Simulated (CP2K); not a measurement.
**CH5GaO2 (SMILES [CH3][Ga]([OH])[OH]): PBE0/TZV2P-MOLOPT-PBE0-GTH (core potential)**

Aim: the energy change on altering one bond length of CH5GaO2 at PBE0/TZV2P-MOLOPT-PBE0-GTH (core potential), from 2 runs. 

Program for the calculation: CP2K 2026.2.

5 further runs of the same task are left out: 2 that didn't finish, 3 set aside as unsound or not needed.

## Step 1: The system as given

The species is CH5GaO2 (9 atoms), meant as a singlet with charge 0. SMILES: `[CH3][Ga]([OH])[OH]`. The coordinates come from a PBE0-D4/def2-TZVP relaxation. This is one conformer, not always the lowest.

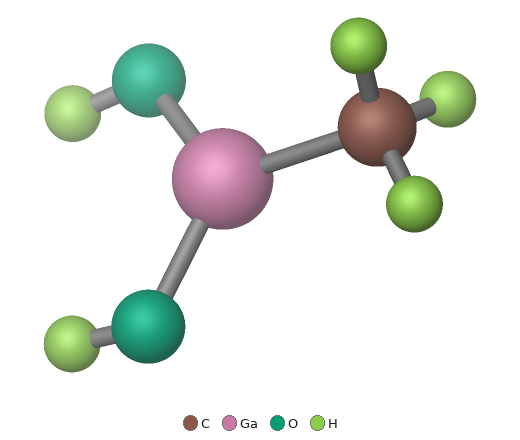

The structure, seen from a chosen angle (carbon brown, gallium pink, oxygen teal, hydrogen green).

## Step 2: The energy at PBE0/TZV2P-MOLOPT-PBE0-GTH (core potential)

File run.inp:

```
&FORCE_EVAL
  METHOD QUICKSTEP
  &DFT
    BASIS_SET_FILE_NAME BASIS_MOLOPT_UZH
    BASIS_SET_FILE_NAME BASIS_ADMM_UZH
    POTENTIAL_FILE_NAME POTENTIAL_UZH
    CHARGE 0
    MULTIPLICITY 1
    &QS
      METHOD GPW
      EPS_DEFAULT 1.0E-10
    &END QS
    &MGRID
      CUTOFF 400
      REL_CUTOFF 50
      NGRIDS 4
    &END MGRID
    &POISSON
      PERIODIC NONE
      POISSON_SOLVER MULTIPOLE
    &END POISSON
    &SCF
      SCF_GUESS ATOMIC
      EPS_SCF 1.0E-06
      MAX_SCF 30
      &OT ON
        MINIMIZER DIIS
        PRECONDITIONER FULL_ALL
      &END OT
      &OUTER_SCF
        EPS_SCF 1.0E-06
        MAX_SCF 5
      &END OUTER_SCF
    &END SCF
    &XC
      &XC_FUNCTIONAL
        &PBE
          SCALE_X 0.75
          SCALE_C 1.0
        &END PBE
      &END XC_FUNCTIONAL
      &HF
        FRACTION 0.25
        &SCREENING
          EPS_SCHWARZ 1.0E-09
          SCREEN_ON_INITIAL_P F
        &END SCREENING
        &INTERACTION_POTENTIAL
          POTENTIAL_TYPE COULOMB
        &END INTERACTION_POTENTIAL
        &MEMORY
          MAX_MEMORY 1050
        &END MEMORY
      &END HF
    &END XC
    &AUXILIARY_DENSITY_MATRIX_METHOD
      ADMM_TYPE ADMMS
      EXCH_CORRECTION_FUNC PBEX
    &END AUXILIARY_DENSITY_MATRIX_METHOD
    &PRINT
      &MOMENTS
        PERIODIC F
        REFERENCE COM
        MAX_MOMENT 1
      &END MOMENTS
      &MO_CUBES
        NLUMO 5
        NHOMO -1
        WRITE_CUBE F
      &END MO_CUBES
      &HIRSHFELD OFF
      &END HIRSHFELD
    &END PRINT
  &END DFT
  &SUBSYS
    &CELL
      ABC [angstrom] 8.8 10.7 11.8
      PERIODIC NONE
    &END CELL
    &COORD
      UNIT bohr
      C      0.2636168     1.3995312    -2.6184045
      Ga    -0.0421409    -0.3409066     0.5950748
      O      0.4495658    -3.6802416     0.8375266
      O     -0.8233537     1.3356584     3.4294750
      H      0.4909508     0.0462983    -4.1534290
      H      1.8997417     2.6548762    -2.5853343
      H     -1.4108695     2.5509413    -2.9646023
      H      0.2668293    -4.3737711     2.5012415
      H     -0.9272886     0.3204976     4.9265160
    &END COORD
    &TOPOLOGY
      &CENTER_COORDINATES
      &END CENTER_COORDINATES
    &END TOPOLOGY
    &KIND C
      BASIS_SET ORB TZV2P-MOLOPT-PBE0-GTH-q4
      BASIS_SET AUX_FIT admm-tzp-q4
      POTENTIAL GTH-PBE0-q4
    &END KIND
    &KIND Ga
      BASIS_SET ORB TZV2P-MOLOPT-PBE0-GTH-q13
      BASIS_SET AUX_FIT admm-tzp-q13
      POTENTIAL GTH-PBE0-q13
    &END KIND
    &KIND O
      BASIS_SET ORB TZV2P-MOLOPT-PBE0-GTH-q6
      BASIS_SET AUX_FIT admm-tzp-q6
      POTENTIAL GTH-PBE0-q6
    &END KIND
    &KIND H
      BASIS_SET ORB TZV2P-MOLOPT-PBE0-GTH-q1
      BASIS_SET AUX_FIT admm-tzp-q1
      POTENTIAL GTH-PBE0-q1
    &END KIND
  &END SUBSYS
&END FORCE_EVAL

&GLOBAL
  PROJECT_NAME run
  RUN_TYPE ENERGY
  PRINT_LEVEL MEDIUM
&END GLOBAL
```

On the command line:

```sh
OMP_NUM_THREADS=1 cp2k.psmp -i run.inp -o run.out
```

The program printed:

```text
CP2K| version string:                                       CP2K version 2026.2
[...]
 GLOBAL| Method name                                                        CP2K
[...]
 GLOBAL| Run type                                                         ENERGY
[...]
 DFT| Spin restricted Kohn-Sham (RKS) calculation                            RKS
 DFT| Multiplicity                                                             1
[...]
 DFT| Charge                                                                   0
[...]
 FUNCTIONAL| PBE:
 QS| Method:                                                                 GPW
[...]
 QS| Density cutoff [a.u.]:                                                200.0
[...]
 QS| Relative density cutoff [a.u.]:                                        25.0
[...]
                             - Atoms:                                          9
[...]
                             - Spherical basis functions:                    198
[...]
 Number of electrons:                                                         34
[...]
     1 OT DIIS     0.15E+00   13.8     0.16677289      -111.4920358735 -1.11E+02
[...]
     3 OT DIIS     0.15E+00    6.0     0.00000090      -116.0494081747 -2.74E-09
  *** SCF run converged in     3 steps ***
[...]
  Overlap energy of the core charge distribution:               0.00000116308546
  Self energy of the core charge distribution:               -200.19960856444007
  Core Hamiltonian energy:                                     58.81839530435440
  Hartree energy:                                              45.68639050362341
  Exchange-correlation energy:                                -15.96512155984187
  Hartree-Fock Exchange energy:                                -4.38946502152560
  Total energy:                                              -116.04940817474430
[...]
                     Mulliken Population Analysis
 #  Atom  Element  Kind  Atomic population                           Net charge
       1     C        1          4.363044                             -0.363044
       2     Ga       2         12.092761                              0.907239
       3     O        3          6.502390                             -0.502390
       4     O        3          6.503716                             -0.503716
       5     H        4          0.920281                              0.079719
       6     H        4          0.923863                              0.076137
       7     H        4          0.922927                              0.077073
       8     H        4          0.885191                              0.114809
       9     H        4          0.885827                              0.114173
 # Total charge                             34.000000                  0.000000
[...]
  Dipole moment [Debye]
    X= -0.2279995E-01 Y= -0.1904809E+00 Z=  0.3722905E+00  Total=      0.4188115
[...]
 WARNING : did not converge in ot_eigensolver
 number of iterations          299  exceeded maximum
 current gradient / target gradient   6.5746426080337300E-004  /    1.0000000000000001E-005
[...]
 HOMO - LUMO gap [eV] :    8.239961
 ENERGY| Total FORCE_EVAL ( QS ) energy [hartree]           -116.049408174744300
[...]
```

Wall time 3.5 min (1 thread of Intel Xeon at 2.70GHz, shared host); peak memory 1.1 GiB.

## Step 3: The distorted shape, same level

File run.inp:

```
&GLOBAL
  PROJECT run
  RUN_TYPE ENERGY
  PRINT_LEVEL MEDIUM
&END

&FORCE_EVAL
  METHOD QS
  &DFT
    BASIS_SET_FILE_NAME BASIS_MOLOPT_UZH
    BASIS_SET_FILE_NAME BASIS_ADMM_UZH
    POTENTIAL_FILE_NAME POTENTIAL_UZH
    &QS
      METHOD GPW
      EPS_DEFAULT 1.0E-10
    &END
    ! real-space grids
    &MGRID
      CUTOFF 400
      REL_CUTOFF 50
      NGRIDS 4
    &END
    &POISSON
      PERIODIC NONE
      POISSON_SOLVER MULTIPOLE
    &END
    ! self-consistent field
    &SCF
      SCF_GUESS ATOMIC
      EPS_SCF 1.0E-06
      MAX_SCF 30
      &OT
        MINIMIZER DIIS
        PRECONDITIONER FULL_ALL
      &END
      &OUTER_SCF
        EPS_SCF 1.0E-06
        MAX_SCF 10
      &END
    &END
    ! functional
    &XC
      &XC_FUNCTIONAL
        &PBE
          SCALE_X 0.75
          SCALE_C 1.0
        &END
      &END
      &HF
        FRACTION 0.25
        &SCREENING
          EPS_SCHWARZ 1.0E-09
        &END
        &MEMORY
          MAX_MEMORY 1050
        &END
      &END
    &END
    &AUXILIARY_DENSITY_MATRIX_METHOD
      ADMM_TYPE ADMMS
      EXCH_CORRECTION_FUNC PBEX
    &END
    &PRINT
      &MOMENTS
        PERIODIC F
        REFERENCE COM
        MAX_MOMENT 1
      &END
      &MO_CUBES
        NLUMO 5
        NHOMO -1
        WRITE_CUBE F
      &END
      &HIRSHFELD OFF
      &END
    &END
  &END
  ! structure
  &SUBSYS
    ! box in angstrom
    &CELL
      ABC 8.8 10.7 11.9
      PERIODIC NONE
    &END
    &COORD
      C      0.121452     0.848032    -1.263735
      Ga    -0.040348    -0.072968     0.436765
      O      0.219852    -1.840068     0.565065
      O     -0.453748     0.814232     1.936665
      H      0.259800     0.024500    -2.197900
      H      0.987252     1.512332    -1.246235
      H     -0.764648     1.457332    -1.446935
      H      0.123152    -2.207068     1.445465
      H     -0.508748     0.277032     2.728865
    &END
    &TOPOLOGY
      &CENTER_COORDINATES
      &END
    &END
    &KIND C
      BASIS_SET ORB TZV2P-MOLOPT-PBE0-GTH-q4
      BASIS_SET AUX_FIT admm-tzp-q4
      POTENTIAL GTH-PBE0-q4
    &END
    &KIND Ga
      BASIS_SET ORB TZV2P-MOLOPT-PBE0-GTH-q13
      BASIS_SET AUX_FIT admm-tzp-q13
      POTENTIAL GTH-PBE0-q13
    &END
    &KIND O
      BASIS_SET ORB TZV2P-MOLOPT-PBE0-GTH-q6
      BASIS_SET AUX_FIT admm-tzp-q6
      POTENTIAL GTH-PBE0-q6
    &END
    &KIND H
      BASIS_SET ORB TZV2P-MOLOPT-PBE0-GTH-q1
      BASIS_SET AUX_FIT admm-tzp-q1
      POTENTIAL GTH-PBE0-q1
    &END
  &END
&END
```

On the command line:

```sh
OMP_NUM_THREADS=1 cp2k.psmp -i run.inp -o run.out
```

The program printed (excerpt; [...] marks lines left out):

```text
CP2K| version string:                                       CP2K version 2026.2
[...]
 GLOBAL| Method name                                                        CP2K
[...]
 GLOBAL| Run type                                                         ENERGY
[...]
 DFT| Spin restricted Kohn-Sham (RKS) calculation                            RKS
 DFT| Multiplicity                                                             1
[...]
 DFT| Charge                                                                   0
[...]
 FUNCTIONAL| PBE:
 QS| Method:                                                                 GPW
[...]
 QS| Density cutoff [a.u.]:                                                200.0
[...]
 QS| Relative density cutoff [a.u.]:                                        25.0
[...]
                             - Atoms:                                          9
[...]
                             - Spherical basis functions:                    198
[...]
 Number of electrons:                                                         34
[...]
     1 OT DIIS     0.15E+00   10.8     0.16808567      -111.5258020121 -1.12E+02
[...]
     4 OT DIIS     0.15E+00    4.5     0.00000046      -116.0369913913 -3.58E-09
  *** SCF run converged in     4 steps ***
[...]
  Overlap energy of the core charge distribution:               0.00000080851172
  Self energy of the core charge distribution:               -200.19960856444007
  Core Hamiltonian energy:                                     58.67461357195326
  Hartree energy:                                              45.79147484478010
  Exchange-correlation energy:                                -15.92761466426738
  Hartree-Fock Exchange energy:                                -4.37585738786744
  Total energy:                                              -116.03699139132981
[...]
                     Mulliken Population Analysis
 #  Atom  Element  Kind  Atomic population                           Net charge
       1     C        1          4.380372                             -0.380372
       2     Ga       2         12.093653                              0.906347
       3     O        3          6.500745                             -0.500745
[...]
  Dipole moment [Debye]
    X= -0.3113558E-01 Y= -0.1613173E+00 Z=  0.4329164E+00  Total=      0.4630435
[...]
 HOMO - LUMO gap [eV] :    8.218278
 ENERGY| Total FORCE_EVAL ( QS ) energy [hartree]           -116.036991391329806
[...]
```

It took 3.7 min on 1 thread of Intel Xeon at 2.70GHz, shared host; peak memory 1.1 GiB.

## Step 4: Results

Level: PBE0/TZV2P-MOLOPT-PBE0-GTH (core potential).

| quantity | value |
| --- | --- |
| first shape: total energy | -116.04941 Eh |
| first shape: dipole moment | 0.42 D |
| first shape: HOMO energy | -8.48 eV |
| first shape: LUMO energy | -0.24 eV |
| first shape: HOMO–LUMO gap | 8.24 eV |
| distorted shape: total energy | -116.03699 Eh |
| distorted shape: dipole moment | 0.46 D |
| distorted shape: HOMO energy | -8.49 eV |
| distorted shape: LUMO energy | -0.27 eV |
| distorted shape: HOMO–LUMO gap | 8.22 eV |
| energy change with the C1–H5 bond stretched from 1.090 to 1.253 Å | 0.338 eV |

In words: With the C1–H5 bond stretched from 1.090 to 1.253 Å the energy rises by 0.34 eV (7.8 kcal/mol).
